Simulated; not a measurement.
## Molecular dynamics, with input and output: SiNH$_{7}$Cl$_{2}$O (part 1 of 2)

SiNH$_{7}$Cl$_{2}$O, computed with UKS BHLYP-D4/STO-3G.

It belongs to a series of runs on one base structure; here: dynamics from the start. Figures and captions count atoms from 1; the log counts them from 0 in places.

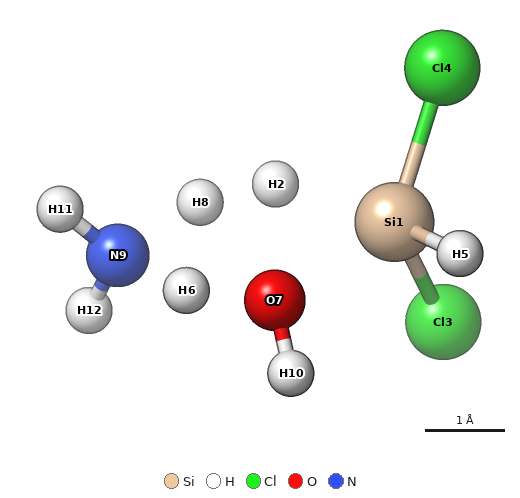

Fig. 1: The starting structure (ball-and-stick view, seen at a tilt; atoms are numbered from 1 in the order of the input).

**Input**
```yaml
crystal:
  periodic: [false, false, false]
  atoms:
    - { symbol: Si, position_ang: [-0.8628, 1.3153, 0.4284] }
    - { symbol: H, position_ang: [-0.8799, -0.5516, 0.5735] }
    - { symbol: Cl, position_ang: [-2.128, 1.2515, -1.1649] }
    - { symbol: Cl, position_ang: [-1.6937, 1.3947, 2.3038] }
    - { symbol: H, position_ang: [-0.3572, 2.6924, 0.3773] }
    - { symbol: H, position_ang: [1.1419, -0.472, -0.3956] }
    - { symbol: O, position_ang: [0.9928, 0.7959, -0.3175] }
    - { symbol: H, position_ang: [-0.3011, -1.3048, 0.3107] }
    - { symbol: "N", position_ang: [0.8309, -1.7638, -0.2417] }
    - { symbol: H, position_ang: [1.1498, 1.1912, -1.1738] }
    - { symbol: H, position_ang: [1.4238, -2.2702, 0.3955] }
    - { symbol: H, position_ang: [0.6835, -2.2787, -1.0957] }
magnetization:
  spin_polarized: true
basis:
  gaussian: { orbitals: STO-3G }
hamiltonian:
  xc: { name: BHLYP }
  dispersion: d4
md:
  timestep: 0.5
  n_steps: 150
  ensemble: nve
  temperature: 100.0
  initial_velocities: maxwell_boltzmann
  seed: 965549
```

Hardware: 1 thread of Intel Xeon @ 3.00GHz (Skylake/Cascade Lake), 16 GiB of memory available, shared host.

Run as:
```bash
dft run input.yaml --threads 1 --pin off --max-ram 2048MiB --backend cpu --events-out ev --progress --plain --runs-dir out
```

**Output**
```
Engine: dft, x86_64-unknown-linux-gnu
Functional definition: BHLYP
  parameter a = 0.5
  exchange = (1 - a)*b88_x + a*exact_x
  correlation = lyp_c
586 factors; integrals over basis functions are off by at most 8.7e-6 eV
mean field evaluation 1: about -36156.0173 eV, gradient 2.1e1 eV
mean field evaluation 2: about -36157.9484 eV, gradient 1.5e1 eV
mean field evaluation 4: about -36159.5513 eV, gradient 3.2e-1 eV
mean field evaluation 8: about -36159.6032 eV, gradient 5.1e-3 eV
mean field -36159.60318313 eV, -1328.8409071205 hartree, gradient 3.1e-5 eV, S^2 0.000000; 0 other end points of the search recorded, 0 dependent functions left out
the calculation of the forces begins
reference -36159.60333799 eV, -1328.8409128118 hartree; 35, 35 occupied and 9, 9 virtual orbitals, 586 factors
md step     0: t =     0.00 fs  T =   100.0 K  F+E_penalty+E_count = -36159.96507547 eV  E_kin = 0.129260 eV  conserved = -36159.83581547 eV  (25 SCF iters)
these checks for a lower state are left out or cut short: starts, cluster_reference, orbital_swaps, neighbouring_geometries, increment
586 factors; integrals over basis functions are off by at most 8.7e-6 eV
mean field evaluation 16: about -36159.6365 eV, gradient 6.5e-4 eV
mean field -36159.63649467 eV, -1328.8421312971 hartree, gradient 2.7e-5 eV, S^2 0.000000; 0 other end points of the search recorded, 0 dependent functions left out
the calculation of the forces begins
reference -36159.63664942 eV, -1328.8421369841 hartree; 35, 35 occupied and 9, 9 virtual orbitals, 586 factors
md step     1: t =     0.50 fs  T =   124.7 K  F+E_penalty+E_count = -36159.99825136 eV  E_kin = 0.161227 eV  conserved = -36159.83702436 eV  (25 SCF iters)
[... from here on the SCF iterations and repeated set-up lines of each step are left out, up to the last step ...]
md step     2: t =     1.00 fs  T =   190.6 K  F+E_penalty+E_count = -36160.08542063 eV  E_kin = 0.246385 eV  conserved = -36159.83903559 eV  (31 SCF iters)
md step     3: t =     1.50 fs  T =   274.6 K  F+E_penalty+E_count = -36160.19550326 eV  E_kin = 0.354958 eV  conserved = -36159.84054506 eV  (30 SCF iters)
md step     4: t =     2.00 fs  T =   358.6 K  F+E_penalty+E_count = -36160.30428074 eV  E_kin = 0.463483 eV  conserved = -36159.84079789 eV  (30 SCF iters, 3 dispersion substeps)
md step     5: t =     2.50 fs  T =   438.5 K  F+E_penalty+E_count = -36160.40662454 eV  E_kin = 0.566768 eV  conserved = -36159.83985636 eV  (29 SCF iters, 3 dispersion substeps)
md step     6: t =     3.00 fs  T =   524.9 K  F+E_penalty+E_count = -36160.51678043 eV  E_kin = 0.678502 eV  conserved = -36159.83827824 eV  (29 SCF iters, 3 dispersion substeps)
md step     7: t =     3.50 fs  T =   636.8 K  F+E_penalty+E_count = -36160.65999420 eV  E_kin = 0.823096 eV  conserved = -36159.83689775 eV  (29 SCF iters, 3 dispersion substeps)
md step     8: t =     4.00 fs  T =   791.2 K  F+E_penalty+E_count = -36160.85940689 eV  E_kin = 1.022646 eV  conserved = -36159.83676084 eV  (28 SCF iters, 3 dispersion substeps)
md step     9: t =     4.50 fs  T =   991.3 K  F+E_penalty+E_count = -36161.12041631 eV  E_kin = 1.281361 eV  conserved = -36159.83905536 eV  (27 SCF iters, 3 dispersion substeps)
md step    10: t =     5.00 fs  T =  1214.7 K  F+E_penalty+E_count = -36161.41467064 eV  E_kin = 1.570169 eV  conserved = -36159.84450133 eV  (27 SCF iters, 3 dispersion substeps)
md step    11: t =     5.50 fs  T =  1409.0 K  F+E_penalty+E_count = -36161.67300715 eV  E_kin = 1.821269 eV  conserved = -36159.85173772 eV  (27 SCF iters, 3 dispersion substeps)
md step    12: t =     6.00 fs  T =  1511.3 K  F+E_penalty+E_count = -36161.80947808 eV  E_kin = 1.953530 eV  conserved = -36159.85594759 eV  (25 SCF iters, 3 dispersion substeps)
md step    13: t =     6.50 fs  T =  1499.5 K  F+E_penalty+E_count = -36161.79059715 eV  E_kin = 1.938280 eV  conserved = -36159.85231720 eV  (25 SCF iters, 3 dispersion substeps)
md step    14: t =     7.00 fs  T =  1428.0 K  F+E_penalty+E_count = -36161.69178793 eV  E_kin = 1.845810 eV  conserved = -36159.84597792 eV  (26 SCF iters, 3 dispersion substeps)
md step    15: t =     7.50 fs  T =  1366.8 K  F+E_penalty+E_count = -36161.61547934 eV  E_kin = 1.766731 eV  conserved = -36159.84874866 eV  (26 SCF iters, 3 dispersion substeps)
md step    16: t =     8.00 fs  T =  1302.6 K  F+E_penalty+E_count = -36161.53962256 eV  E_kin = 1.683691 eV  conserved = -36159.85593153 eV  (25 SCF iters, 3 dispersion substeps)
md step    17: t =     8.50 fs  T =  1181.7 K  F+E_penalty+E_count = -36161.38057642 eV  E_kin = 1.527484 eV  conserved = -36159.85309201 eV  (25 SCF iters, 3 dispersion substeps)
md step    18: t =     9.00 fs  T =  1036.0 K  F+E_penalty+E_count = -36161.18092289 eV  E_kin = 1.339075 eV  conserved = -36159.84184819 eV  (24 SCF iters, 3 dispersion substeps)
md step    19: t =     9.50 fs  T =   973.1 K  F+E_penalty+E_count = -36161.09344172 eV  E_kin = 1.257861 eV  conserved = -36159.83558023 eV  (26 SCF iters, 3 dispersion substeps)
md step    20: t =    10.00 fs  T =  1052.4 K  F+E_penalty+E_count = -36161.20068596 eV  E_kin = 1.360387 eV  conserved = -36159.84029933 eV  (26 SCF iters, 3 dispersion substeps)
md step    21: t =    10.50 fs  T =  1221.4 K  F+E_penalty+E_count = -36161.42815118 eV  E_kin = 1.578781 eV  conserved = -36159.84937041 eV  (26 SCF iters, 3 dispersion substeps)
md step    22: t =    11.00 fs  T =  1375.1 K  F+E_penalty+E_count = -36161.63178594 eV  E_kin = 1.777459 eV  conserved = -36159.85432664 eV  (27 SCF iters, 3 dispersion substeps)
md step    23: t =    11.50 fs  T =  1444.4 K  F+E_penalty+E_count = -36161.72019455 eV  E_kin = 1.867055 eV  conserved = -36159.85313979 eV  (27 SCF iters, 3 dispersion substeps)
md step    24: t =    12.00 fs  T =  1426.1 K  F+E_penalty+E_count = -36161.69191773 eV  E_kin = 1.843315 eV  conserved = -36159.84860311 eV  (28 SCF iters, 3 dispersion substeps)
md step    25: t =    12.50 fs  T =  1358.7 K  F+E_penalty+E_count = -36161.60034506 eV  E_kin = 1.756277 eV  conserved = -36159.84406786 eV  (28 SCF iters, 3 dispersion substeps)
md step    26: t =    13.00 fs  T =  1286.8 K  F+E_penalty+E_count = -36161.50486206 eV  E_kin = 1.663314 eV  conserved = -36159.84154776 eV  (27 SCF iters, 3 dispersion substeps)
md step    27: t =    13.50 fs  T =  1235.7 K  F+E_penalty+E_count = -36161.43901997 eV  E_kin = 1.597264 eV  conserved = -36159.84175605 eV  (27 SCF iters, 3 dispersion substeps)
md step    28: t =    14.00 fs  T =  1202.3 K  F+E_penalty+E_count = -36161.39847643 eV  E_kin = 1.554030 eV  conserved = -36159.84444655 eV  (28 SCF iters, 3 dispersion substeps)
md step    29: t =    14.50 fs  T =  1158.3 K  F+E_penalty+E_count = -36161.34533293 eV  E_kin = 1.497155 eV  conserved = -36159.84817810 eV  (27 SCF iters, 3 dispersion substeps)
md step    30: t =    15.00 fs  T =  1069.6 K  F+E_penalty+E_count = -36161.23228132 eV  E_kin = 1.382582 eV  conserved = -36159.84969948 eV  (27 SCF iters, 3 dispersion substeps)
md step    31: t =    15.50 fs  T =   933.6 K  F+E_penalty+E_count = -36161.05190767 eV  E_kin = 1.206710 eV  conserved = -36159.84519777 eV  (27 SCF iters, 3 dispersion substeps)
md step    32: t =    16.00 fs  T =   812.1 K  F+E_penalty+E_count = -36160.88588112 eV  E_kin = 1.049770 eV  conserved = -36159.83611079 eV  (27 SCF iters, 3 dispersion substeps)
md step    33: t =    16.50 fs  T =   804.6 K  F+E_penalty+E_count = -36160.87234405 eV  E_kin = 1.040029 eV  conserved = -36159.83231549 eV  (25 SCF iters, 3 dispersion substeps)
md step    34: t =    17.00 fs  T =   949.4 K  F+E_penalty+E_count = -36161.06623215 eV  E_kin = 1.227133 eV  conserved = -36159.83909909 eV  (26 SCF iters, 3 dispersion substeps)
md step    35: t =    17.50 fs  T =  1176.8 K  F+E_penalty+E_count = -36161.36941605 eV  E_kin = 1.521173 eV  conserved = -36159.84824316 eV  (26 SCF iters, 3 dispersion substeps)
md step    36: t =    18.00 fs  T =  1382.5 K  F+E_penalty+E_count = -36161.63940760 eV  E_kin = 1.786961 eV  conserved = -36159.85244707 eV  (25 SCF iters, 3 dispersion substeps)
md step    37: t =    18.50 fs  T =  1504.7 K  F+E_penalty+E_count = -36161.79774616 eV  E_kin = 1.944932 eV  conserved = -36159.85281448 eV  (27 SCF iters, 3 dispersion substeps)
md step    38: t =    19.00 fs  T =  1528.3 K  F+E_penalty+E_count = -36161.82745868 eV  E_kin = 1.975498 eV  conserved = -36159.85196044 eV  (26 SCF iters, 3 dispersion substeps)
md step    39: t =    19.50 fs  T =  1461.3 K  F+E_penalty+E_count = -36161.73910327 eV  E_kin = 1.888938 eV  conserved = -36159.85016519 eV  (27 SCF iters, 3 dispersion substeps)
md step    40: t =    20.00 fs  T =  1327.5 K  F+E_penalty+E_count = -36161.56308486 eV  E_kin = 1.715889 eV  conserved = -36159.84719589 eV  (27 SCF iters, 3 dispersion substeps)
md step    41: t =    20.50 fs  T =  1164.4 K  F+E_penalty+E_count = -36161.34932377 eV  E_kin = 1.505153 eV  conserved = -36159.84417115 eV  (26 SCF iters, 3 dispersion substeps)
md step    42: t =    21.00 fs  T =  1011.1 K  F+E_penalty+E_count = -36161.14972512 eV  E_kin = 1.306957 eV  conserved = -36159.84276786 eV  (27 SCF iters, 3 dispersion substeps)
md step    43: t =    21.50 fs  T =   890.8 K  F+E_penalty+E_count = -36160.99434422 eV  E_kin = 1.151410 eV  conserved = -36159.84293414 eV  (27 SCF iters, 3 dispersion substeps)
md step    44: t =    22.00 fs  T =   811.4 K  F+E_penalty+E_count = -36160.89148192 eV  E_kin = 1.048812 eV  conserved = -36159.84267004 eV  (27 SCF iters, 3 dispersion substeps)
md step    45: t =    22.50 fs  T =   782.9 K  F+E_penalty+E_count = -36160.85309221 eV  E_kin = 1.011924 eV  conserved = -36159.84116802 eV  (26 SCF iters, 3 dispersion substeps)
md step    46: t =    23.00 fs  T =   821.9 K  F+E_penalty+E_count = -36160.90348724 eV  E_kin = 1.062451 eV  conserved = -36159.84103608 eV  (26 SCF iters, 3 dispersion substeps)
md step    47: t =    23.50 fs  T =   927.3 K  F+E_penalty+E_count = -36161.04383415 eV  E_kin = 1.198646 eV  conserved = -36159.84518797 eV  (26 SCF iters, 3 dispersion substeps)
md step    48: t =    24.00 fs  T =  1055.7 K  F+E_penalty+E_count = -36161.21606575 eV  E_kin = 1.364595 eV  conserved = -36159.85147104 eV  (26 SCF iters, 3 dispersion substeps)
md step    49: t =    24.50 fs  T =  1146.7 K  F+E_penalty+E_count = -36161.33588823 eV  E_kin = 1.482272 eV  conserved = -36159.85361638 eV  (26 SCF iters, 3 dispersion substeps)
md step    50: t =    25.00 fs  T =  1180.8 K  F+E_penalty+E_count = -36161.37639382 eV  E_kin = 1.526323 eV  conserved = -36159.85007128 eV  (25 SCF iters, 3 dispersion substeps)
md step    51: t =    25.50 fs  T =  1188.7 K  F+E_penalty+E_count = -36161.38403352 eV  E_kin = 1.536526 eV  conserved = -36159.84750797 eV  (26 SCF iters, 3 dispersion substeps)
md step    52: t =    26.00 fs  T =  1193.2 K  F+E_penalty+E_count = -36161.39114646 eV  E_kin = 1.542317 eV  conserved = -36159.84882964 eV  (25 SCF iters, 3 dispersion substeps)
md step    53: t =    26.50 fs  T =  1182.7 K  F+E_penalty+E_count = -36161.37774759 eV  E_kin = 1.528778 eV  conserved = -36159.84896967 eV  (24 SCF iters, 3 dispersion substeps)
md step    54: t =    27.00 fs  T =  1149.5 K  F+E_penalty+E_count = -36161.33290987 eV  E_kin = 1.485850 eV  conserved = -36159.84706005 eV  (25 SCF iters, 3 dispersion substeps)
md step    55: t =    27.50 fs  T =  1102.0 K  F+E_penalty+E_count = -36161.27079193 eV  E_kin = 1.424452 eV  conserved = -36159.84634006 eV  (27 SCF iters, 3 dispersion substeps)
md step    56: t =    28.00 fs  T =  1041.3 K  F+E_penalty+E_count = -36161.19271629 eV  E_kin = 1.346046 eV  conserved = -36159.84667043 eV  (25 SCF iters, 3 dispersion substeps)
md step    57: t =    28.50 fs  T =   960.7 K  F+E_penalty+E_count = -36161.08770043 eV  E_kin = 1.241833 eV  conserved = -36159.84586696 eV  (26 SCF iters, 3 dispersion substeps)
md step    58: t =    29.00 fs  T =   865.0 K  F+E_penalty+E_count = -36160.96162811 eV  E_kin = 1.118140 eV  conserved = -36159.84348817 eV  (26 SCF iters, 3 dispersion substeps)
md step    59: t =    29.50 fs  T =   776.9 K  F+E_penalty+E_count = -36160.84494003 eV  E_kin = 1.004211 eV  conserved = -36159.84072911 eV  (27 SCF iters, 3 dispersion substeps)
md step    60: t =    30.00 fs  T =   725.3 K  F+E_penalty+E_count = -36160.77639190 eV  E_kin = 0.937558 eV  conserved = -36159.83883374 eV  (28 SCF iters, 3 dispersion substeps)
md step    61: t =    30.50 fs  T =   731.9 K  F+E_penalty+E_count = -36160.78446121 eV  E_kin = 0.946110 eV  conserved = -36159.83835078 eV  (27 SCF iters, 3 dispersion substeps)
md step    62: t =    31.00 fs  T =   803.9 K  F+E_penalty+E_count = -36160.87831106 eV  E_kin = 1.039105 eV  conserved = -36159.83920641 eV  (27 SCF iters, 3 dispersion substeps)
md step    63: t =    31.50 fs  T =   933.7 K  F+E_penalty+E_count = -36161.04803102 eV  E_kin = 1.206935 eV  conserved = -36159.84109629 eV  (27 SCF iters, 3 dispersion substeps)
md step    64: t =    32.00 fs  T =  1102.2 K  F+E_penalty+E_count = -36161.26857871 eV  E_kin = 1.424679 eV  conserved = -36159.84390002 eV  (26 SCF iters, 3 dispersion substeps)
md step    65: t =    32.50 fs  T =  1279.9 K  F+E_penalty+E_count = -36161.50201903 eV  E_kin = 1.654404 eV  conserved = -36159.84761500 eV  (27 SCF iters, 3 dispersion substeps)
md step    66: t =    33.00 fs  T =  1429.9 K  F+E_penalty+E_count = -36161.69975028 eV  E_kin = 1.848301 eV  conserved = -36159.85144930 eV  (26 SCF iters, 3 dispersion substeps)
md step    67: t =    33.50 fs  T =  1518.6 K  F+E_penalty+E_count = -36161.81646177 eV  E_kin = 1.963004 eV  conserved = -36159.85345759 eV  (26 SCF iters, 3 dispersion substeps)
md step    68: t =    34.00 fs  T =  1534.1 K  F+E_penalty+E_count = -36161.83623716 eV  E_kin = 1.982936 eV  conserved = -36159.85330096 eV  (26 SCF iters, 3 dispersion substeps)
md step    69: t =    34.50 fs  T =  1484.9 K  F+E_penalty+E_count = -36161.77306289 eV  E_kin = 1.919353 eV  conserved = -36159.85370961 eV  (26 SCF iters, 3 dispersion substeps)
md step    70: t =    35.00 fs  T =  1378.3 K  F+E_penalty+E_count = -36161.63539187 eV  E_kin = 1.781565 eV  conserved = -36159.85382702 eV  (25 SCF iters, 3 dispersion substeps)
md step    71: t =    35.50 fs  T =  1229.8 K  F+E_penalty+E_count = -36161.43840234 eV  E_kin = 1.589590 eV  conserved = -36159.84881202 eV  (26 SCF iters, 3 dispersion substeps)
md step    72: t =    36.00 fs  T =  1098.5 K  F+E_penalty+E_count = -36161.26097507 eV  E_kin = 1.419889 eV  conserved = -36159.84108656 eV  (26 SCF iters, 3 dispersion substeps)
md step    73: t =    36.50 fs  T =  1060.9 K  F+E_penalty+E_count = -36161.21014284 eV  E_kin = 1.371384 eV  conserved = -36159.83875890 eV  (26 SCF iters, 3 dispersion substeps)
md step    74: t =    37.00 fs  T =  1136.2 K  F+E_penalty+E_count = -36161.31248238 eV  E_kin = 1.468695 eV  conserved = -36159.84378709 eV  (26 SCF iters, 3 dispersion substeps)
md step    75: t =    37.50 fs  T =  1265.4 K  F+E_penalty+E_count = -36161.48617080 eV  E_kin = 1.635631 eV  conserved = -36159.85053959 eV  (24 SCF iters, 3 dispersion substeps)
md step    76: t =    38.00 fs  T =  1366.3 K  F+E_penalty+E_count = -36161.61943590 eV  E_kin = 1.766051 eV  conserved = -36159.85338519 eV  (26 SCF iters, 3 dispersion substeps)
md step    77: t =    38.50 fs  T =  1394.7 K  F+E_penalty+E_count = -36161.65420394 eV  E_kin = 1.802829 eV  conserved = -36159.85137480 eV  (26 SCF iters, 3 dispersion substeps)
md step    78: t =    39.00 fs  T =  1360.4 K  F+E_penalty+E_count = -36161.60534105 eV  E_kin = 1.758473 eV  conserved = -36159.84686763 eV  (27 SCF iters, 3 dispersion substeps)
md step    79: t =    39.50 fs  T =  1305.0 K  F+E_penalty+E_count = -36161.52942091 eV  E_kin = 1.686866 eV  conserved = -36159.84255483 eV  (27 SCF iters, 3 dispersion substeps)
md step    80: t =    40.00 fs  T =  1272.3 K  F+E_penalty+E_count = -36161.48465271 eV  E_kin = 1.644511 eV  conserved = -36159.84014210 eV  (27 SCF iters, 3 dispersion substeps)
md step    81: t =    40.50 fs  T =  1286.6 K  F+E_penalty+E_count = -36161.50350877 eV  E_kin = 1.663081 eV  conserved = -36159.84042786 eV  (27 SCF iters, 3 dispersion substeps)
md step    82: t =    41.00 fs  T =  1343.2 K  F+E_penalty+E_count = -36161.57957939 eV  E_kin = 1.736159 eV  conserved = -36159.84342039 eV  (27 SCF iters, 3 dispersion substeps)
md step    83: t =    41.50 fs  T =  1408.1 K  F+E_penalty+E_count = -36161.66808817 eV  E_kin = 1.820116 eV  conserved = -36159.84797212 eV  (27 SCF iters, 3 dispersion substeps)
md step    84: t =    42.00 fs  T =  1433.7 K  F+E_penalty+E_count = -36161.70474900 eV  E_kin = 1.853167 eV  conserved = -36159.85158185 eV  (27 SCF iters, 3 dispersion substeps)
md step    85: t =    42.50 fs  T =  1386.4 K  F+E_penalty+E_count = -36161.64367199 eV  E_kin = 1.792078 eV  conserved = -36159.85159435 eV  (27 SCF iters, 3 dispersion substeps)
md step    86: t =    43.00 fs  T =  1274.1 K  F+E_penalty+E_count = -36161.49470140 eV  E_kin = 1.646876 eV  conserved = -36159.84782547 eV  (27 SCF iters, 3 dispersion substeps)
md step    87: t =    43.50 fs  T =  1145.6 K  F+E_penalty+E_count = -36161.32387974 eV  E_kin = 1.480771 eV  conserved = -36159.84310852 eV  (27 SCF iters, 3 dispersion substeps)
md step    88: t =    44.00 fs  T =  1062.5 K  F+E_penalty+E_count = -36161.21281465 eV  E_kin = 1.373412 eV  conserved = -36159.83940248 eV  (27 SCF iters, 3 dispersion substeps)
md step    89: t =    44.50 fs  T =  1075.3 K  F+E_penalty+E_count = -36161.22690022 eV  E_kin = 1.389934 eV  conserved = -36159.83696614 eV  (26 SCF iters, 3 dispersion substeps)
md step    90: t =    45.00 fs  T =  1209.3 K  F+E_penalty+E_count = -36161.40182816 eV  E_kin = 1.563092 eV  conserved = -36159.83873599 eV  (27 SCF iters, 3 dispersion substeps)
md step    91: t =    45.50 fs  T =  1435.6 K  F+E_penalty+E_count = -36161.70229216 eV  E_kin = 1.855623 eV  conserved = -36159.84666949 eV  (27 SCF iters, 3 dispersion substeps)
md step    92: t =    46.00 fs  T =  1660.7 K  F+E_penalty+E_count = -36162.00228186 eV  E_kin = 2.146637 eV  conserved = -36159.85564489 eV  (26 SCF iters, 3 dispersion substeps)
md step    93: t =    46.50 fs  T =  1778.4 K  F+E_penalty+E_count = -36162.15842178 eV  E_kin = 2.298731 eV  conserved = -36159.85969094 eV  (24 SCF iters, 3 dispersion substeps)
md step    94: t =    47.00 fs  T =  1733.1 K  F+E_penalty+E_count = -36162.09836761 eV  E_kin = 2.240179 eV  conserved = -36159.85818871 eV  (26 SCF iters, 3 dispersion substeps)
md step    95: t =    47.50 fs  T =  1535.5 K  F+E_penalty+E_count = -36161.83804991 eV  E_kin = 1.984759 eV  conserved = -36159.85329080 eV  (26 SCF iters, 3 dispersion substeps)
md step    96: t =    48.00 fs  T =  1243.6 K  F+E_penalty+E_count = -36161.45384095 eV  E_kin = 1.607413 eV  conserved = -36159.84642763 eV  (26 SCF iters, 3 dispersion substeps)
md step    97: t =    48.50 fs  T =   943.4 K  F+E_penalty+E_count = -36161.05789750 eV  E_kin = 1.219392 eV  conserved = -36159.83850521 eV  (26 SCF iters, 3 dispersion substeps)
md step    98: t =    49.00 fs  T =   731.9 K  F+E_penalty+E_count = -36160.77789805 eV  E_kin = 0.946029 eV  conserved = -36159.83186925 eV  (27 SCF iters, 3 dispersion substeps)
md step    99: t =    49.50 fs  T =   686.5 K  F+E_penalty+E_count = -36160.71763079 eV  E_kin = 0.887430 eV  conserved = -36159.83020125 eV  (26 SCF iters, 3 dispersion substeps)
md step   100: t =    50.00 fs  T =   826.3 K  F+E_penalty+E_count = -36160.90316081 eV  E_kin = 1.068123 eV  conserved = -36159.83503746 eV  (26 SCF iters, 3 dispersion substeps)
md step   101: t =    50.50 fs  T =  1097.5 K  F+E_penalty+E_count = -36161.26213268 eV  E_kin = 1.418616 eV  conserved = -36159.84351707 eV  (26 SCF iters, 3 dispersion substeps)
md step   102: t =    51.00 fs  T =  1403.0 K  F+E_penalty+E_count = -36161.66486095 eV  E_kin = 1.813529 eV  conserved = -36159.85133222 eV  (26 SCF iters, 3 dispersion substeps)
md step   103: t =    51.50 fs  T =  1648.5 K  F+E_penalty+E_count = -36161.98751777 eV  E_kin = 2.130862 eV  conserved = -36159.85665583 eV  (26 SCF iters, 3 dispersion substeps)
md step   104: t =    52.00 fs  T =  1767.0 K  F+E_penalty+E_count = -36162.14376756 eV  E_kin = 2.284069 eV  conserved = -36159.85969897 eV  (25 SCF iters, 3 dispersion substeps)
```

Timing: the BHLYP-D4/STO-3G dynamics run behind this (12 atoms in its input) took 10 min (wall time) on one thread of Intel Xeon Platinum 8275CL (Skylake/Cascade Lake). The machine was shared, so the time is rough. The program was a development build.
